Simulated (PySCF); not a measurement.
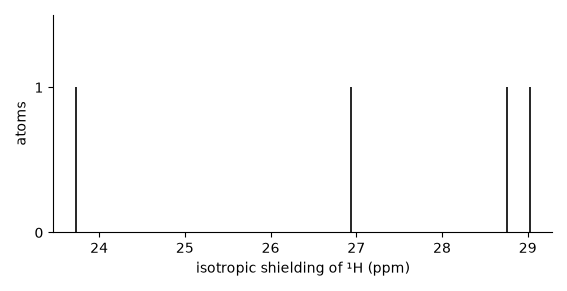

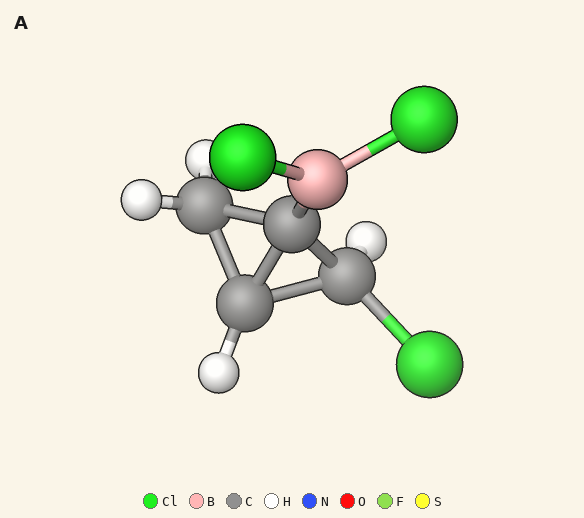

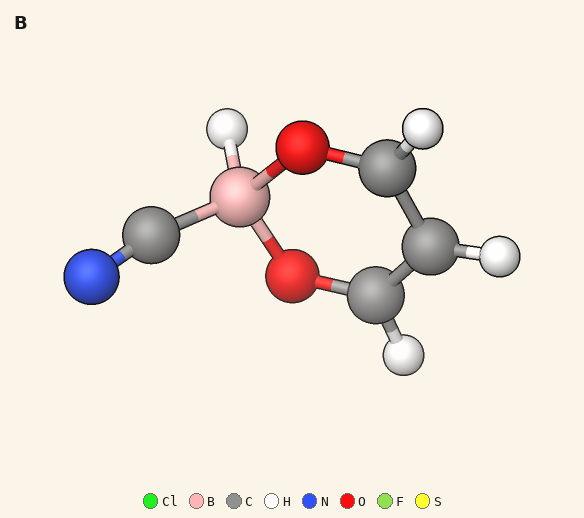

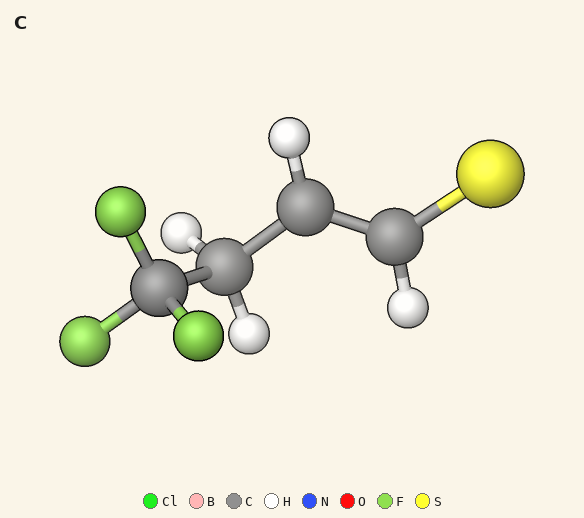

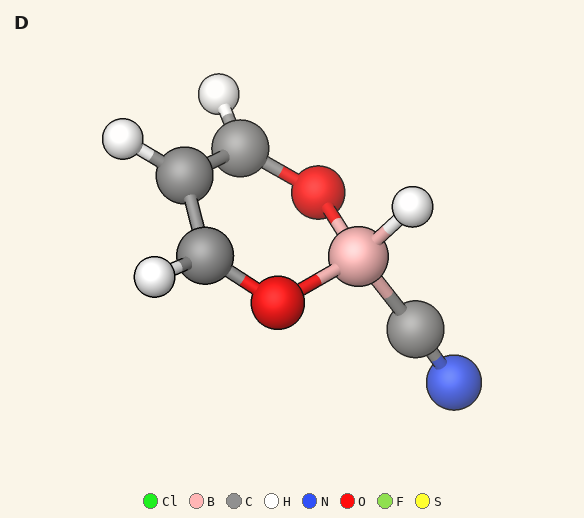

The sticks are computed shieldings of one of the molecules, for one fixed geometry (GFN2-xTB) without averaging over rotations. Low shielding means a high chemical shift. Method: GIAO PBE0/pcSseg-1 NMR shielding, non-relativistic, gas phase (PySCF 2.14.0).

Match the spectrum to a structure.

C, `FC(F)(F)C/C=C/[S-]`. Its 4 H atoms give lines at 23.73, 26.94, 28.75, 29.02 ppm.

Time and hardware: 4 timed runs behind this (PBE0/pcSseg-1 NMR shielding; inputs of 12 atoms) took 9.3 to 81 s of wall time each, on one thread of AMD EPYC 9R45 (where recorded). Some hosts were shared, so the times are rough.
